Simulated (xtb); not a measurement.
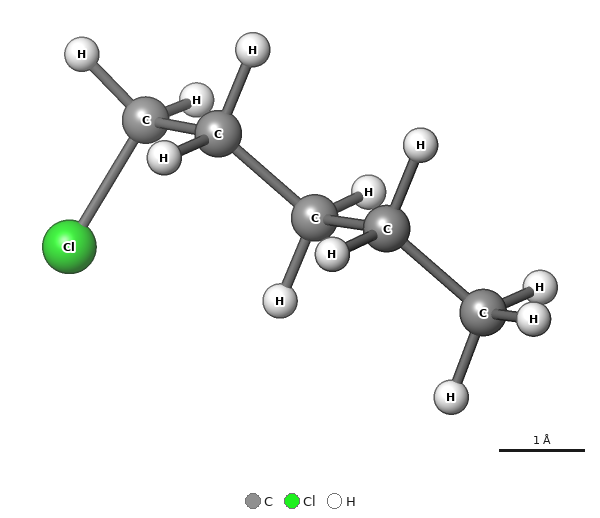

The structure (ball-and-stick view, seen at a tilt).

## Run report: C5H11Cl (charge +1), energy and gradient calculation

- system: C5H11Cl (1-chloropentane), charge +1, multiplicity 2
- method: GFN1-xTB (xtb 6.7.1)

The geometry is that of the parent species in another charge or spin state. The geometry comes from this level: PBE0-D4/def2-TZVP.

**The input (input.xyz)**
```
17
start
C     -1.55653000    -1.64437000    -1.19357000
C     -0.88147000    -1.08095000     0.04448000
C      0.05836000     0.07138000    -0.26846000
C      0.73712000     0.63354000     0.96765000
C      1.68926000     1.77312000     0.69171000
Cl     0.84667000     3.22542000     0.07110000
H     -2.14474000    -0.87676000    -1.70393000
H     -2.22908000    -2.46835000    -0.94496000
H     -0.81874000    -2.02129000    -1.90749000
H     -0.32531000    -1.87601000     0.55516000
H     -1.64256000    -0.73984000     0.75576000
H     -0.49695000     0.87001000    -0.77096000
H      0.82289000    -0.26460000    -0.98059000
H      1.31887000    -0.15751000     1.45851000
H     -0.01432000     0.96171000     1.69330000
H      2.20763000     2.09006000     1.59569000
H      2.42894000     1.50446000    -0.06341000
```

Command:
```bash
xtb --chrg 1 --uhf 1 --grad --gfn 1 -- input.xyz | tee input.out
```

**Log**
```
* xtb version 6.7.1
   ID    Z sym.   atoms
    1    6 C      1-5
    2   17 Cl     6
    3    1 H      7-17

           -------------------------------------------------
          |                Calculation Setup                |
           -------------------------------------------------

          program call               : xtb --chrg 1 --uhf 1 --grad --gfn 1 -- input.xyz
          coordinate file            : input.xyz
          omp threads                :                     1

           -------------------------------------------------
          |                 G F N 1 - x T B                 |
           -------------------------------------------------

      * Hamiltonian:
        H0-scaling (s, p, d)           1.850000    2.250000    2.000000
        zeta-weighting                 0.000000
      * Dispersion:
        s8                             2.400000
        a1                             0.630000
        a2                             5.000000
        s9                             0.000000
      * Repulsion:
        kExp                           1.500000
        rExp                           1.000000
      * Coulomb:
        alpha                          2.000000
        third order                    atomic
        anisotropic                    false
      * Halogen bond correction:
        rad-scale                      1.300000
        damping                        0.440000

          ...................................................
          :                      SETUP                      :
          :.................................................:
          :  # basis functions                  52          :
          :  # atomic orbitals                  51          :
          :  # shells                           35          :
          :  # electrons                        37          :
          :  # halogen bonds                     0          :
          :  max. iterations                   250          :
          :  Hamiltonian                  GFN1-xTB          :
          :  restarted?                      false          :
          :  GBSA solvation                  false          :
          :  PC potential                    false          :
          :  electronic temp.          300.0000000     K    :
          :  accuracy                    1.0000000          :
          :  -> integral cutoff          0.2500000E+02      :
          :  -> integral neglect         0.1000000E-07      :
          :  -> SCF convergence          0.1000000E-05 Eh   :
          :  -> wf. convergence          0.2000000E-04 e    :
          :  Broyden damping             0.4000000          :
          :  net charge                          1          :
          :  unpaired electrons                  1          :
          ...................................................

 iter      E             dE          RMSdq      gap      omega  full diag
   1    -20.3923460 -0.203923E+02  0.774E+00    6.65       0.0  T
   2    -20.3856107  0.673526E-02  0.448E+00    5.91       1.0  T
   3    -20.3768189  0.879182E-02  0.297E+00    6.51       1.0  T
   4    -20.4120225 -0.352037E-01  0.129E+00    6.49       1.0  T
   5    -20.4221779 -0.101554E-01  0.107E+00    6.20       1.0  T
   6    -20.4335657 -0.113878E-01  0.793E-01    6.44       1.0  T
   7    -20.4355782 -0.201247E-02  0.719E-01    6.30       1.0  T
   8    -20.4325054  0.307281E-02  0.824E-01    6.44       1.0  T
   9    -20.4535748 -0.210695E-01  0.207E-01    6.39       1.0  T
  10    -20.4538345 -0.259649E-03  0.192E-01    6.39       1.0  T
  11    -20.4552569 -0.142242E-02  0.522E-02    6.37       1.0  T
  12    -20.4538371  0.141982E-02  0.198E-01    6.39       1.0  T
  13    -20.4553407 -0.150363E-02  0.106E-02    6.37       2.3  T
  14    -20.4553422 -0.150610E-05  0.589E-03    6.37       4.1  T
  15    -20.4553394  0.278148E-05  0.108E-02    6.37       2.2  T
  16    -20.4553426 -0.314519E-05  0.519E-03    6.37       4.7  T
  17    -20.4553436 -0.103236E-05  0.254E-04    6.37      95.5  T
  18    -20.4553436  0.510385E-08  0.447E-04    6.37      54.3  T
  19    -20.4553436 -0.722774E-08  0.174E-05    6.37    1395.1  T
  20    -20.4553436 -0.927614E-11  0.666E-06    6.37    3642.6  T

   *** convergence criteria satisfied after 20 iterations ***

         #    Occupation            Energy/Eh            Energy/eV
      -------------------------------------------------------------
         1        2.0000           -1.1292914             -30.7296
       ...           ...                  ...                  ...
        13        2.0000           -0.6802962             -18.5118
        14        2.0000           -0.6614372             -17.9986
        15        2.0000           -0.6604441             -17.9716
        16        1.9999           -0.6496245             -17.6772
        17        1.9482           -0.6433324             -17.5060
        18        1.8567           -0.6422700             -17.4771
        19        1.1952           -0.6392255             -17.3942 (HOMO)
        20                         -0.4050032             -11.0207 (LUMO)
        21                         -0.3044505              -8.2845
        22                         -0.2936164              -7.9897
        23                         -0.2765277              -7.5247
        24                         -0.2764782              -7.5234
       ...                                ...                  ...
        51                          0.3051378               8.3032
      -------------------------------------------------------------
                  HL-Gap            0.2342223 Eh            6.3735 eV
             Fermi-level           -0.5813428 Eh          -15.8191 eV

 SCC (total)                   0 d,  0 h,  0 min,  0.015 sec
 SCC setup                      ...        0 min,  0.000 sec (  0.576%)
 Dispersion                     ...        0 min,  0.000 sec (  0.459%)
 classical contributions        ...        0 min,  0.000 sec (  0.146%)
 integral evaluation            ...        0 min,  0.003 sec ( 19.073%)
 iterations                     ...        0 min,  0.006 sec ( 37.223%)
 molecular gradient             ...        0 min,  0.006 sec ( 41.595%)
 printout                       ...        0 min,  0.000 sec (  0.892%)

         :::::::::::::::::::::::::::::::::::::::::::::::::::::
         ::                     SUMMARY                     ::
         :::::::::::::::::::::::::::::::::::::::::::::::::::::
         :: total energy             -20.225461181691 Eh    ::
         :: gradient norm              0.034399001527 Eh/a0 ::
         :: HOMO-LUMO gap              6.373513715397 eV    ::
         ::.................................................::
         :: SCC energy               -20.455343621176 Eh    ::
         :: -> electrostatic           0.095019704657 Eh    ::
         :: repulsion energy           0.236159833831 Eh    ::
         :: dispersion energy         -0.006277394345 Eh    ::
         :: halogen bond corr.         0.000000000000 Eh    ::
         :: add. restraining           0.000000000000 Eh    ::
         :: total charge               1.000000000000 e     ::
         :::::::::::::::::::::::::::::::::::::::::::::::::::::

           -------------------------------------------------
          |                Property Printout                |
           -------------------------------------------------

    * Orbital Energies and Occupations

         #    Occupation            Energy/Eh            Energy/eV
      -------------------------------------------------------------
         1        2.0000           -1.1292914             -30.7296
       ...           ...                  ...                  ...
         7        2.0000           -0.7581359             -20.6299
         8        2.0000           -0.7458862             -20.2966
         9        2.0000           -0.7288645             -19.8334
        10        2.0000           -0.7228708             -19.6703
        11        2.0000           -0.7026638             -19.1205
        12        2.0000           -0.6934261             -18.8691
        13        2.0000           -0.6802962             -18.5118
        14        2.0000           -0.6614372             -17.9986
        15        2.0000           -0.6604441             -17.9716
        16        1.9999           -0.6496245             -17.6772
        17        1.9482           -0.6433324             -17.5060
        18        1.8567           -0.6422700             -17.4771
        19        1.1952           -0.6392255             -17.3942 (HOMO)
        20                         -0.4050032             -11.0207 (LUMO)
        21                         -0.3044505              -8.2845
        22                         -0.2936164              -7.9897
        23                         -0.2765277              -7.5247
        24                         -0.2764782              -7.5234
        25                         -0.2710171              -7.3748
        26                         -0.2637370              -7.1766
        27                         -0.2630962              -7.1592
        28                         -0.2605366              -7.0896
        29                         -0.2582245              -7.0266
        30                         -0.2536774              -6.9029
       ...                                ...                  ...
        51                          0.3051378               8.3032
      -------------------------------------------------------------
                  HL-Gap            0.2342223 Eh            6.3735 eV
             Fermi-level           -0.5813428 Eh          -15.8191 eV

  Mulliken/CM5 charges         n(s)   n(p)   n(d)
     1C    -0.06895 -0.21967   1.024  3.045  0.000
     2C    -0.02062 -0.13310   1.046  2.974  0.000
     3C    -0.03666 -0.14704   1.046  2.991  0.000
     4C    -0.04965 -0.15905   1.043  3.006  0.000
     5C     0.04767 -0.05702   1.070  2.882  0.000
     6Cl    0.24795  0.23768   1.958  4.804 -0.010
     7H     0.07691  0.12834   0.923  0.000  0.000
     8H     0.08263  0.13356   0.917  0.000  0.000
     9H     0.08260  0.13398   0.917  0.000  0.000
    10H     0.09006  0.14482   0.910  0.000  0.000
    11H     0.08504  0.13988   0.915  0.000  0.000
    12H     0.06334  0.12019   0.937  0.000  0.000
    13H     0.06671  0.12224   0.933  0.000  0.000
    14H     0.07556  0.13063   0.924  0.000  0.000
    15H     0.06213  0.11808   0.938  0.000  0.000
    16H     0.11143  0.16682   0.889  0.000  0.000
    17H     0.08386  0.13966   0.916  0.000  0.000

Wiberg/Mayer (AO) data.
largest (>0.10) Wiberg bond orders for each atom

 ---------------------------------------------------------------------------
     #   Z sym  total        # sym  WBO       # sym  WBO       # sym  WBO
 ---------------------------------------------------------------------------
     1   6 C    3.908 --     2 C    1.022     8 H    0.961     7 H    0.945
                             9 H    0.934
     2   6 C    3.936 --     1 C    1.022     3 C    1.010    11 H    0.915
                            10 H    0.908
     3   6 C    3.953 --     2 C    1.010     4 C    0.980    13 H    0.948
                            12 H    0.931
     4   6 C    3.961 --     5 C    1.002     3 C    0.980    15 H    0.970
                            14 H    0.958
     5   6 C    3.899 --     4 C    1.002     6 Cl   0.983    17 H    0.958
                            16 H    0.918
     6  17 Cl   1.224 --     5 C    0.983
     7   1 H    0.967 --     1 C    0.945
     8   1 H    0.980 --     1 C    0.961
     9   1 H    0.959 --     1 C    0.934
    10   1 H    0.970 --     2 C    0.908
    11   1 H    0.969 --     2 C    0.915
    12   1 H    0.993 --     3 C    0.931
    13   1 H    0.985 --     3 C    0.948
    14   1 H    0.995 --     4 C    0.958
    15   1 H    0.996 --     4 C    0.970
    16   1 H    0.970 --     5 C    0.918
    17   1 H    0.986 --     5 C    0.958
 ---------------------------------------------------------------------------

Topologies differ in total number of bonds
Writing topology from bond orders to xtbtopo.mol

 dipole moment from electron density (au)
     X       Y       Z
   0.8227   1.4675   0.2835  total (Debye):    4.336

           -------------------------------------------------
          | TOTAL ENERGY              -20.225461181691 Eh   |
          | GRADIENT NORM               0.034399001527 Eh/α |
          | HOMO-LUMO GAP               6.373513715397 eV   |
           -------------------------------------------------

------------------------------------------------------------------------
------------------------------------------------------------------------
 total:
 *  cpu-time:     0 d,  0 h,  0 min,  0.021 sec
 * ratio c/w:     1.000 speedup
 SCF:
 *  cpu-time:     0 d,  0 h,  0 min,  0.015 sec
 * ratio c/w:     1.000 speedup
```

**Standard error**
```
normal termination of xtb
```

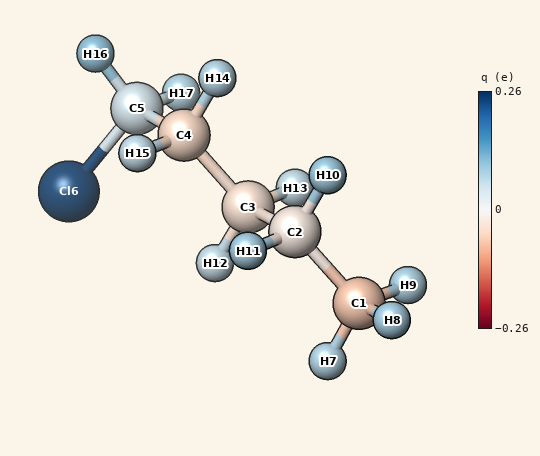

Mulliken charges, as the colour of each atom (ball-and-stick view, seen at a tilt; atoms are numbered from 1 in the order of the input). By element: C −0.07 to +0.05, Cl +0.25 and H +0.06 to +0.11 e.

**Key numbers**

- outcome: converged
- electrons treated: 37
- total energy: −20.225461 hartree
- dispersion energy: −0.006277 hartree
- basis functions: 52
- largest force: 1.116 eV/Å
- hardware: 1 thread of Intel Xeon (Granite Rapids), 128 GiB of memory available, shared host
- peak memory: 0.071 GiB

**Remarks**

The record of the run, not the program, notes: no spin polarisation: high-spin states lie too high.
